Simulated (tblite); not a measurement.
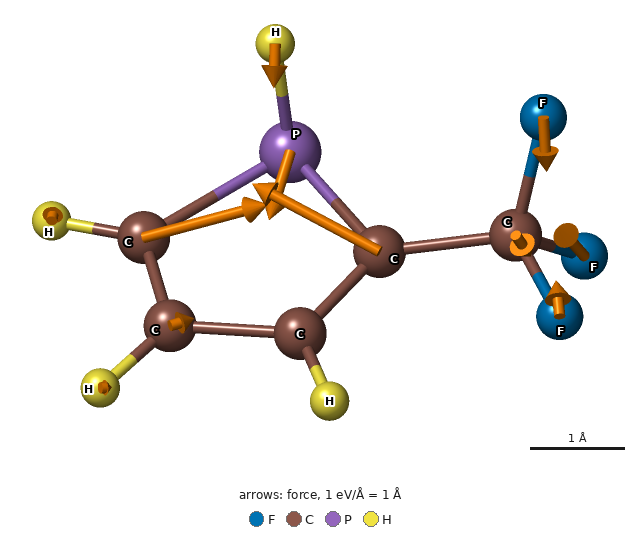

Starting geometry of C5H4F3P with the computed forces as orange arrows. The picture is a ball-and-stick view, seen at a tilt.

Level of theory: GFN2-xTB geometry optimisation, gas phase (tblite 0.8.0). 

> Is this structure relaxed? If not, where do the atoms go?

It isn't relaxed: the largest force vector, on a C atom, is 1.57 eV/Å. The final displacements follow the starting forces only in part (cosine between the two patterns 0.57). An H atom moves most after the best rigid fit: 0.11 Å. By element the largest moves are H 0.11 Å, C 0.08 Å, F 0.07 Å, P 0.06 Å. Near-neighbour distances that change, for instance: C–P 1.883 → 1.816 Å, C–P 1.869 → 1.804 Å, H–P 1.422 → 1.396 Å, C–F 1.371 → 1.346 Å. Bond angles that change, for instance: P–C–H 126.2° → 122.6°, C–C–C 115.7° → 113.1°, C–C–P 110.0° → 112.1°. After 33 geometry steps the energy has fallen by 16.9 kJ/mol. Cost: 0.2 s on 1 thread of Arm Neoverse V1 (shared host).
